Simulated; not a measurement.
**Geometry relaxation of SiN₂H₃F**

System: SiN₂H₃F.
Method: PBE0/def2-SVP, RKS.

Figures and captions count atoms from 1; the log counts them from 0 in places.

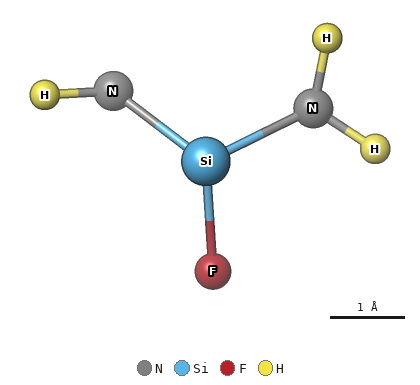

**Figure 1.** The starting structure (ball-and-stick view, seen on its broad side).

The input
```yaml
crystal:
  periodic: [false, false, false]
  atoms:
    - symbol: N
      position_ang: [-0.814900, 1.031500, -0.359900]
    - symbol: Si
      position_ang: [0.517200, -0.020700, -0.581300]
    - symbol: "N"
      position_ang: [0.780300, -0.793300, 0.910700]
    - symbol: F
      position_ang: [0.045300, -0.971200, -1.794000]
    - symbol: H
      position_ang: [-1.331700, 1.348900, -1.165000]
    - symbol: H
      position_ang: [-0.763800, 1.744700, 0.350200]
    - symbol: H
      position_ang: [1.648600, -1.254800, 1.120500]
basis:
  gaussian:
    orbitals: def2-SVP
hamiltonian:
  xc: {name: PBE0}
relax: {}
```

Machine: 1 thread of Arm Neoverse V1, 24 GiB of memory available, shared host.

Launched with:
```bash
dft run input.yaml --threads 1 --pin off --max-ram 3480MiB --events-out events.jsonl --progress --plain --runs-dir runs
```

Log
```
The last accepted step is kept in runs//last_step.txt (removed where the run ends without a failure and the disk answers)
Functional definition: PBE0
  name "PBE0"
  parameter a = 0.25
  parameter kappa = 0.804
  parameter beta = 0.06672455060314922
  exchange = (1 - a)*pbe_x(kappa = kappa, mu = beta*pi^2/3) + a*exact_x
  correlation = pbe_c(beta = beta)
788 factors; integrals over basis functions are off by at most 3.3e-4 eV
mean field evaluation 1: about -13593.3884 eV, gradient 7.9e1 eV
mean field evaluation 2: about -13533.7671 eV, gradient 1.5e2 eV
mean field evaluation 4: about -13606.8521 eV, gradient 1.4e1 eV
mean field evaluation 8: about -13607.2570 eV, gradient 2.0e-1 eV
mean field evaluation 16: about -13607.2687 eV, gradient 2.5e-4 eV
mean field -13607.26869767 eV, -500.0579013014 hartree, gradient 3.2e-5 eV, S^2 0.000000; 0 other end points of the search recorded, 0 dependent functions left out
the calculation of the forces begins
reference -13607.26871960 eV, -500.0579021071 hartree; 20, 20 occupied and 55, 55 virtual orbitals, 788 factors
relax step   1: F+E_penalty+E_count = -13607.26869767 eV  Δ(F+E_penalty+E_count) = +0.000e0 eV  max|allowed force component| = 4.265e0 eV/Å  Δτ_max = 0.0000 Å  (28 SCF iters, accepted)
these checks for a lower state are left out or cut short: starts, cluster_reference, orbital_swaps, neighbouring_geometries, increment
788 factors; integrals over basis functions are off by at most 3.2e-4 eV
mean field -13607.97648061 eV, -500.0839118446 hartree, gradient 1.5e-5 eV, S^2 0.000000; 0 other end points of the search recorded, 0 dependent functions left out
the calculation of the forces begins
reference -13607.97650236 eV, -500.0839126440 hartree; 20, 20 occupied and 55, 55 virtual orbitals, 788 factors
relax step   2: F+E_penalty+E_count = -13607.97648061 eV  Δ(F+E_penalty+E_count) = -7.078e-1 eV  max|allowed force component| = 2.740e0 eV/Å  Δτ_max = 0.1987 Å  (33 SCF iters, accepted)
these checks for a lower state are left out or cut short: starts, cluster_reference, orbital_swaps, neighbouring_geometries, increment
788 factors; integrals over basis functions are off by at most 3.0e-4 eV
mean field evaluation 32: about -13608.3933 eV, gradient 9.8e-6 eV
mean field -13608.39331645 eV, -500.0992302793 hartree, gradient 9.8e-6 eV, S^2 0.000000; 0 other end points of the search recorded, 0 dependent functions left out
the calculation of the forces begins
reference -13608.39333811 eV, -500.0992310752 hartree; 20, 20 occupied and 55, 55 virtual orbitals, 788 factors
relax step   3: F+E_penalty+E_count = -13608.39331645 eV  Δ(F+E_penalty+E_count) = -4.168e-1 eV  max|allowed force component| = 1.739e0 eV/Å  Δτ_max = 0.1949 Å  (34 SCF iters, accepted)
these checks for a lower state are left out or cut short: starts, cluster_reference, orbital_swaps, neighbouring_geometries, increment
788 factors; integrals over basis functions are off by at most 3.2e-4 eV
mean field -13608.47994455 eV, -500.1024138032 hartree, gradient 6.9e-6 eV, S^2 0.000000; 0 other end points of the search recorded, 0 dependent functions left out
the calculation of the forces begins
reference -13608.47996635 eV, -500.1024146042 hartree; 20, 20 occupied and 55, 55 virtual orbitals, 788 factors
relax step   4: F+E_penalty+E_count = -13608.47994455 eV  Δ(F+E_penalty+E_count) = -8.663e-2 eV  max|allowed force component| = 8.120e-1 eV/Å  Δτ_max = 0.0782 Å  (29 SCF iters, accepted)
these checks for a lower state are left out or cut short: starts, cluster_reference, orbital_swaps, neighbouring_geometries, increment
788 factors; integrals over basis functions are off by at most 3.1e-4 eV
mean field -13608.52665452 eV, -500.1041303628 hartree, gradient 7.8e-6 eV, S^2 0.000000; 0 other end points of the search recorded, 0 dependent functions left out
the calculation of the forces begins
reference -13608.52667632 eV, -500.1041311642 hartree; 20, 20 occupied and 55, 55 virtual orbitals, 788 factors
relax step   5: F+E_penalty+E_count = -13608.52665452 eV  Δ(F+E_penalty+E_count) = -4.671e-2 eV  max|allowed force component| = 3.243e-1 eV/Å  Δτ_max = 0.0639 Å  (29 SCF iters, accepted)
these checks for a lower state are left out or cut short: starts, cluster_reference, orbital_swaps, neighbouring_geometries, increment
788 factors; integrals over basis functions are off by at most 3.2e-4 eV
mean field -13608.54556519 eV, -500.1048253171 hartree, gradient 8.4e-6 eV, S^2 0.000000; 0 other end points of the search recorded, 0 dependent functions left out
the calculation of the forces begins
reference -13608.54558721 eV, -500.1048261265 hartree; 20, 20 occupied and 55, 55 virtual orbitals, 788 factors
relax step   6: F+E_penalty+E_count = -13608.54556519 eV  Δ(F+E_penalty+E_count) = -1.891e-2 eV  max|allowed force component| = 5.041e-1 eV/Å  Δτ_max = 0.0739 Å  (29 SCF iters, accepted)
these checks for a lower state are left out or cut short: starts, cluster_reference, orbital_swaps, neighbouring_geometries, increment
788 factors; integrals over basis functions are off by at most 3.0e-4 eV
mean field -13608.55191508 eV, -500.1050586716 hartree, gradient 1.5e-5 eV, S^2 0.000000; 0 other end points of the search recorded, 0 dependent functions left out
the calculation of the forces begins
reference -13608.55193712 eV, -500.1050594813 hartree; 20, 20 occupied and 55, 55 virtual orbitals, 788 factors
relax step   7: F+E_penalty+E_count = -13608.55191508 eV  Δ(F+E_penalty+E_count) = -6.350e-3 eV  max|allowed force component| = 2.496e-1 eV/Å  Δτ_max = 0.0545 Å  (29 SCF iters, accepted)
these checks for a lower state are left out or cut short: starts, cluster_reference, orbital_swaps, neighbouring_geometries, increment
788 factors; integrals over basis functions are off by at most 3.1e-4 eV
mean field evaluation 64: about -13608.5565 eV, gradient 7.3e-2 eV
mean field -13608.55647132 eV, -500.1052261101 hartree, gradient 8.7e-5 eV, S^2 0.000000; 0 other end points of the search recorded, 0 dependent functions left out
the calculation of the forces begins
reference -13608.55649330 eV, -500.1052269180 hartree; 20, 20 occupied and 55, 55 virtual orbitals, 788 factors
relax step   8: F+E_penalty+E_count = -13608.55647132 eV  Δ(F+E_penalty+E_count) = -4.556e-3 eV  max|allowed force component| = 5.347e-2 eV/Å  Δτ_max = 0.0193 Å  (26 SCF iters, accepted)
these checks for a lower state are left out or cut short: starts, cluster_reference, orbital_swaps, neighbouring_geometries, increment
788 factors; integrals over basis functions are off by at most 3.1e-4 eV
mean field -13608.55686005 eV, -500.1052403956 hartree, gradient 8.7e-6 eV, S^2 0.000000; 0 other end points of the search recorded, 0 dependent functions left out
the calculation of the forces begins
reference -13608.55688204 eV, -500.1052412037 hartree; 20, 20 occupied and 55, 55 virtual orbitals, 788 factors
relax step   9: F+E_penalty+E_count = -13608.55686005 eV  Δ(F+E_penalty+E_count) = -3.887e-4 eV  max|allowed force component| = 4.977e-2 eV/Å  Δτ_max = 0.0088 Å  (24 SCF iters, accepted)
these checks for a lower state are left out or cut short: starts, cluster_reference, orbital_swaps, neighbouring_geometries, increment
788 factors; integrals over basis functions are off by at most 3.1e-4 eV
mean field -13608.55694868 eV, -500.1052436526 hartree, gradient 6.0e-6 eV, S^2 0.000000; 0 other end points of the search recorded, 0 dependent functions left out
the calculation of the forces begins
reference -13608.55697067 eV, -500.1052444608 hartree; 20, 20 occupied and 55, 55 virtual orbitals, 788 factors
relax step  10: F+E_penalty+E_count = -13608.55694868 eV  Δ(F+E_penalty+E_count) = -8.863e-5 eV  max|allowed force component| = 3.814e-2 eV/Å  Δτ_max = 0.0058 Å  (24 SCF iters, accepted)
these checks for a lower state are left out or cut short: starts, cluster_reference, orbital_swaps, neighbouring_geometries, increment
788 factors; integrals over basis functions are off by at most 3.1e-4 eV
mean field -13608.55696491 eV, -500.1052442492 hartree, gradient 7.3e-5 eV, S^2 0.000000; 0 other end points of the search recorded, 0 dependent functions left out
the calculation of the forces begins
reference -13608.55698689 eV, -500.1052450571 hartree; 20, 20 occupied and 55, 55 virtual orbitals, 788 factors
relax step  11: F+E_penalty+E_count = -13608.55696491 eV  Δ(F+E_penalty+E_count) = -1.623e-5 eV  max|allowed force component| = 8.441e-3 eV/Å  Δτ_max = 0.0015 Å  (21 SCF iters, accepted)
788 factors; integrals over basis functions are off by at most 3.1e-4 eV
mean field evaluation 96: about -13608.5570 eV, gradient 1.1e-3 eV
```

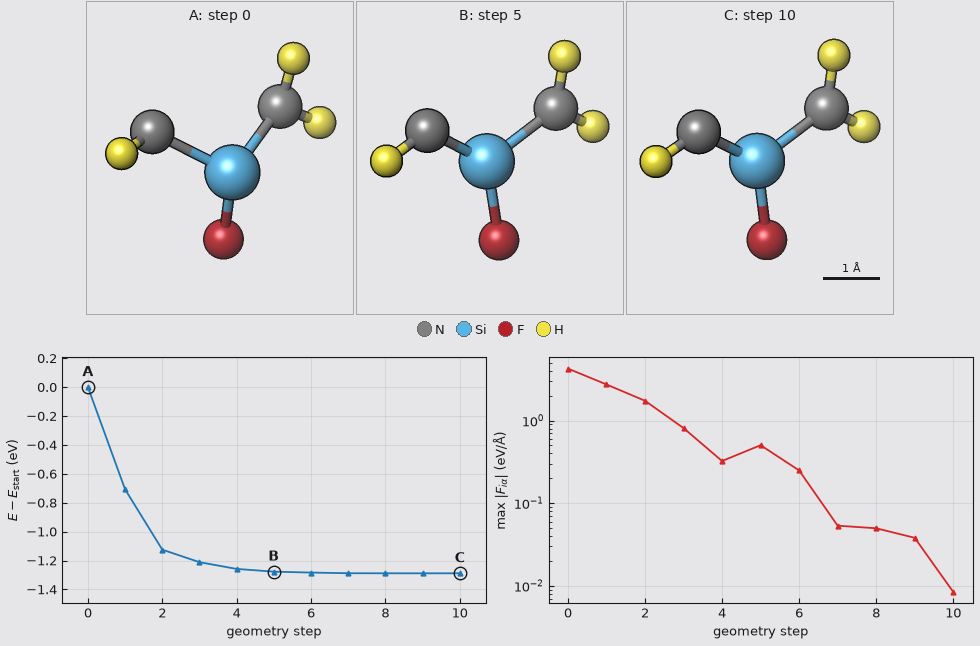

**Figure 2.** Frames of the relaxation (ball-and-stick view, seen at a tilt) above the curves, on which the letters mark them (the first geometry is step 0 here and step 1 in the log).

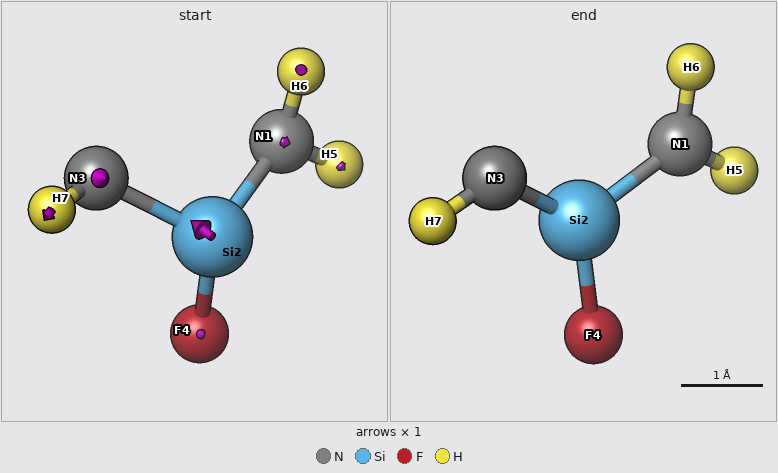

**Figure 3.** Before (left) and after (right) the relaxation, at one scale (ball-and-stick view, seen at a tilt). The pink arrows give the displacements, at true length. Si2 moves most after the best rigid fit: 0.42 Å. By element the largest moves are Si 0.42 Å, N 0.31 Å, H 0.19 Å, F 0.09 Å. Among the contacts that change: Si2–N3 1.701 → 1.579 Å, N1–Si2 1.712 → 1.680 Å, Si2–F4 1.611 → 1.617 Å. Among the angles that change: N1–Si2–N3 106.6° → 123.1°, N3–Si2–F4 115.9° → 132.3°, Si2–N3–H7 121.7° → 125.8°. Over 10 geometry steps the energy falls by 1.288 eV. The largest force component goes from 4.3 to 0.0084 eV/Å. (Atoms are counted from 1 in the order of the input.)

```
mean field -13608.55696491 eV, -500.1052442492 hartree, gradient 7.3e-5 eV, S^2 0.000000; 1 other end points of the search recorded, 0 dependent functions left out
the calculation of the forces begins
reference -13608.55698689 eV, -500.1052450571 hartree; 20, 20 occupied and 55, 55 virtual orbitals, 788 factors
Total energy: -13608.55698689 eV, -500.1052450571 hartree
Atom 0 at    -0.767425     1.126759    -0.431899 Å, force    -0.000469     0.001331    -0.002558 eV/Å
Atom 1 at     0.227567    -0.224422    -0.352065 Å, force    -0.008441     0.000314    -0.005825 eV/Å
Atom 2 at     1.037205    -0.622611     0.944120 Å, force     0.005978    -0.002422     0.007780 eV/Å
Atom 3 at     0.114124    -0.902486    -1.816064 Å, force     0.000885    -0.000120    -0.002218 eV/Å
Atom 4 at    -1.288267     1.385731    -1.258606 Å, force    -0.000392     0.000901    -0.000330 eV/Å
Atom 5 at    -0.888792     1.747861     0.357171 Å, force    -0.001184     0.002479     0.001192 eV/Å
Atom 6 at     1.646587    -1.425732     1.038543 Å, force     0.003622    -0.002484     0.001958 eV/Å
Dipole moment:    -0.318278     0.314686    -0.232726 e Å
```

Trajectory as extended XYZ (Å, eV, eV/Å), 11 frames, from step=1 to step=11
```
7
Properties=species:S:1:pos:R:3:forces:R:3 step=1 energy=-13607.26870
N    -0.8149    1.0315   -0.3599    0.5772   0.3675  -0.9900
Si    0.5172   -0.0207   -0.5813   -1.8606  -2.4785   4.2652
N     0.7803   -0.7933    0.9107    0.5122   1.9778  -2.3845
F     0.0453   -0.9712   -1.7940    0.4737   0.3390  -1.1126
H    -1.3317    1.3489   -1.1650   -0.3225   0.1415  -0.2434
H    -0.7638    1.7447    0.3502    0.0716   0.1853   0.2847
H     1.6486   -1.2548    1.1205    0.5485  -0.5327   0.1806
7
Properties=species:S:1:pos:R:3:forces:R:3 step=2 energy=-13607.97648
N    -0.8560    1.0841   -0.3865    0.9134  -0.3210  -0.5413
Si    0.3811   -0.1102   -0.4675   -1.0361  -2.0314   2.7401
N     0.8486   -0.8259    0.9695   -0.0801   1.6993  -2.2735
F     0.0929   -0.9658   -1.8331    0.3755   0.7902   0.1095
H    -1.3317    1.4082   -1.2212   -0.0500  -0.0353   0.0070
H    -0.7955    1.7971    0.3302   -0.0054   0.0021   0.0826
H     1.7416   -1.3025    1.0896   -0.1172  -0.1039  -0.1243
7
Properties=species:S:1:pos:R:3:forces:R:3 step=3 energy=-13608.39332
N    -0.8373    1.0964   -0.3990    0.4142  -0.0942  -0.1831
Si    0.2542   -0.2020   -0.3515   -1.1681  -0.4410  -1.7394
N     0.8670   -0.7788    0.9692    1.3350  -0.2560   0.6813
F     0.1459   -0.9357   -1.8406    0.1515   0.8525   1.0843
H    -1.3116    1.4040   -1.2436    0.0852  -0.1176   0.1659
H    -0.7879    1.8041    0.3276   -0.1010  -0.1015  -0.0646
H     1.7507   -1.3029    1.0192   -0.7167   0.1579   0.0557
7
Properties=species:S:1:pos:R:3:forces:R:3 step=4 energy=-13608.47994
N    -0.8297    1.1027   -0.4101    0.1137   0.0265  -0.0017
Si    0.1872   -0.2351   -0.3285    0.3256  -0.6811  -0.5525
N     0.9101   -0.7500    0.9909    0.1807   0.2632  -0.3080
F     0.1676   -0.8986   -1.8371   -0.0758   0.4726   0.8120
H    -1.3156    1.3922   -1.2513    0.0356  -0.0734   0.0912
H    -0.7862    1.8100    0.3151   -0.1239  -0.0645  -0.0245
H     1.7476   -1.3360    1.0022   -0.4559   0.0568  -0.0165
7
Properties=species:S:1:pos:R:3:forces:R:3 step=5 energy=-13608.52665
N    -0.8014    1.1016   -0.4194    0.2303  -0.3243  -0.1000
Si    0.2095   -0.2487   -0.3487   -0.1755   0.1209  -0.2562
N     0.9462   -0.6993    0.9767   -0.1200   0.3054  -0.2058
F     0.1230   -0.8699   -1.8504    0.0753   0.0381   0.3224
H    -1.3062    1.3787   -1.2517    0.0184  -0.0100   0.0688
H    -0.8023    1.7731    0.3320   -0.1192   0.1438   0.1328
H     1.7122   -1.3504    1.0427    0.0907  -0.2740   0.0380
7
Properties=species:S:1:pos:R:3:forces:R:3 step=6 energy=-13608.54557
N    -0.7764    1.1128   -0.4312    0.0654   0.1071   0.1839
Si    0.2294   -0.2318   -0.3564   -0.1982   0.0867  -0.1598
N     0.9932   -0.6439    0.9627    0.5041  -0.4562   0.0443
F     0.1113   -0.8739   -1.8391    0.0940  -0.0633   0.1009
H    -1.3075    1.3672   -1.2529    0.0045   0.0224   0.0232
H    -0.8429    1.7604    0.3477   -0.0611  -0.0914  -0.1492
H     1.6739   -1.4056    1.0504   -0.4088   0.3947  -0.0434
7
Properties=species:S:1:pos:R:3:forces:R:3 step=7 energy=-13608.55192
N    -0.7608    1.1283   -0.4213   -0.1381   0.0426  -0.2496
Si    0.2228   -0.2257   -0.3618    0.1770  -0.1309   0.1853
N     1.0321   -0.6375    0.9251    0.0246   0.0213   0.0795
F     0.1037   -0.8900   -1.8294   -0.0340   0.0019  -0.0717
H    -1.2818    1.3682   -1.2535   -0.0351   0.0535  -0.0031
H    -0.8928    1.7606    0.3536    0.0273   0.0242   0.1172
H     1.6577   -1.4187    1.0684   -0.0217  -0.0126  -0.0577
7
Properties=species:S:1:pos:R:3:forces:R:3 step=8 energy=-13608.55647
N    -0.7648    1.1259   -0.4322   -0.0275   0.0494   0.0241
Si    0.2276   -0.2252   -0.3524    0.0180  -0.0535  -0.0449
N     1.0379   -0.6281    0.9406   -0.0042   0.0149   0.0096
F     0.1055   -0.8929   -1.8218    0.0227  -0.0121   0.0330
H    -1.2873    1.3814   -1.2584   -0.0087  -0.0005  -0.0256
H    -0.8900    1.7490    0.3542    0.0048   0.0066   0.0222
H     1.6520   -1.4250    1.0511   -0.0051  -0.0049  -0.0184
7
Properties=species:S:1:pos:R:3:forces:R:3 step=9 energy=-13608.55686
N    -0.7670    1.1270   -0.4323    0.0044   0.0025   0.0167
Si    0.2275   -0.2255   -0.3522   -0.0321   0.0151  -0.0498
N     1.0365   -0.6263    0.9424    0.0194  -0.0072   0.0264
F     0.1114   -0.8989   -1.8190    0.0086   0.0001   0.0209
H    -1.2894    1.3845   -1.2588    0.0087  -0.0053   0.0096
H    -0.8884    1.7494    0.3564    0.0021  -0.0124  -0.0144
H     1.6503   -1.4251    1.0448   -0.0110   0.0072  -0.0094
7
Properties=species:S:1:pos:R:3:forces:R:3 step=10 energy=-13608.55695
N    -0.7676    1.1267   -0.4318   -0.0027   0.0018  -0.0031
Si    0.2268   -0.2253   -0.3524    0.0202  -0.0008   0.0381
N     1.0375   -0.6233    0.9443   -0.0219   0.0121  -0.0286
F     0.1144   -0.9020   -1.8170   -0.0020  -0.0026  -0.0042
H    -1.2889    1.3859   -1.2583    0.0033  -0.0028   0.0015
H    -0.8886    1.7489    0.3567    0.0022  -0.0053  -0.0008
H     1.6474   -1.4259    1.0398    0.0010  -0.0025  -0.0030
7
Properties=species:S:1:pos:R:3:forces:R:3 step=11 energy=-13608.55696
N    -0.7674    1.1268   -0.4319   -0.0005   0.0013  -0.0026
Si    0.2276   -0.2244   -0.3521   -0.0084   0.0003  -0.0058
N     1.0372   -0.6226    0.9441    0.0060  -0.0024   0.0078
F     0.1141   -0.9025   -1.8161    0.0009  -0.0001  -0.0022
H    -1.2883    1.3857   -1.2586   -0.0004   0.0009  -0.0003
H    -0.8888    1.7479    0.3572   -0.0012   0.0025   0.0012
H     1.6466   -1.4257    1.0385    0.0036  -0.0025   0.0020
```

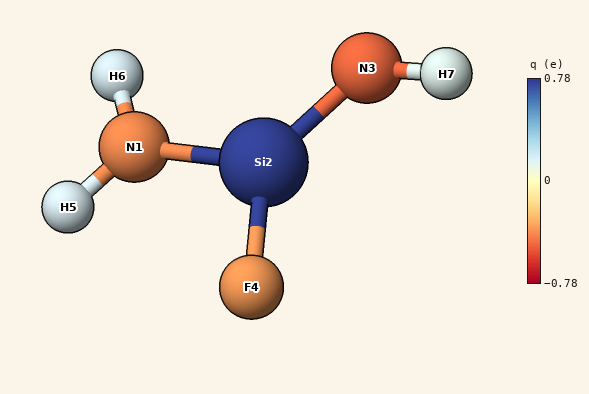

**Figure 4.** Mulliken charges, as the colour of each atom (ball-and-stick view, seen at an oblique angle; atoms are numbered from 1 in the order of the input). By element: N −0.46 to −0.39, Si +0.74, F −0.35 and H +0.13 to +0.17 e.

Results in brief

| quantity | value |
| --- | --- |
| outcome | converged |
| total energy | −500.105245 hartree |
| basis functions | 75 |
| largest force | 0.010 eV/Å |
| SCF solution under orbital rotations | stable |
| dipole moment | 2.42 D |
| wall time | 30 s |
| peak memory | 0.14 GiB |
